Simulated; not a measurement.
```xyz
5
charge 1, multiplicity 1
C    -0.1871   -0.6419    0.0662
Si   -0.0239    1.0593   -0.0548
H    -0.3369   -1.1072    1.0448
H    -0.6291   -1.2075   -0.7591
H     1.1770    1.8973   -0.2971
```

Describe the molecule in this file.

Formula CH₃Si⁺. The point group is Cs. Coordination, clear cases only: 1 Si bent.

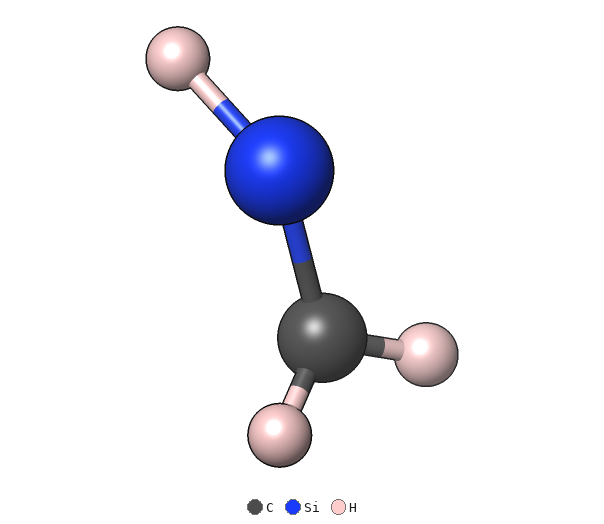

(Drawn from a calculation with the program.)

The PBE-D4/def2-TZVPP run behind this (5 atoms in its input) took 0.6 s of wall time on 2 threads of Intel Xeon at 2.6 GHz. The host was shared, so the time is rough. The program was a development build.
